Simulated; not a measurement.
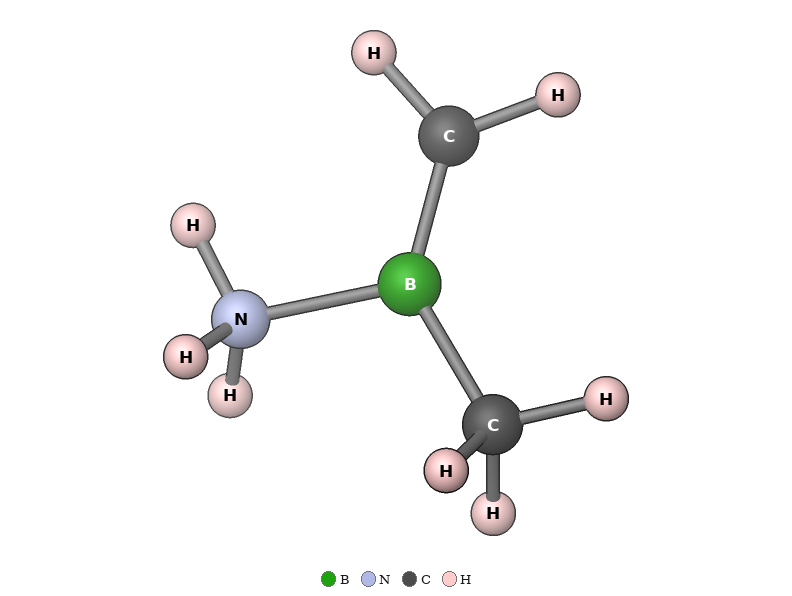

Atoms fade into the background with distance from the viewer. The computed structure is the end point of a PBE0-D4/def2-TZVP optimisation.

Which symmetry elements does this geometry have?

It has 1 mirror plane, so the point group is Cs. The group has 2 operations. The geometry is achiral, and symmetry allows a dipole moment.

The PBE0-D4/def2-TZVP run behind this (12 atoms in its input) took 47 s of wall time on 4 threads of Intel Xeon at 2.5 GHz. The host was shared with other jobs. The program was a development build.
